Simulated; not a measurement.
# Tunnelling across a vacuum gap: Be(0001) / vacuum / Be(0001)

Runs of a Be(0001) / vacuum / Be(0001), by PBEsol; each point is a run of its own. The atoms stand where they were built, without relaxation. Vacuum is counted from one last atomic plane to the next. Both spins are treated alike. The vertical scale is logarithmic.

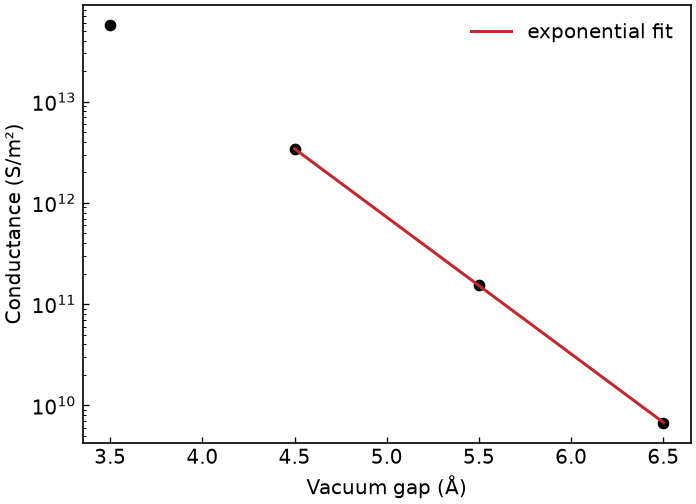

At the wider gaps the conductance falls by a factor e for every 0.32 Å, which is a decay of β = 3.11 per Å.

| Vacuum gap (Å) | Conductance (S/m²) |
| --- | --- |
| 3.5 | 5.72 × 10¹³ |
| 4.5 | 3.39 × 10¹² |
| 5.5 | 1.55 × 10¹¹ |
| 6.5 | 6.72 × 10⁹ |

Values given without a source come from calculations.

Measured cost of this study's runs, whether or not they are used above (SCF and current under bias, PBEsol, Be, 28 atoms, k-mesh 10×10×1, cutoff 420 eV): 4 runs, 23 to 26 s each, on 8 threads of Intel Xeon 6975P-C (Granite Rapids), shared host.
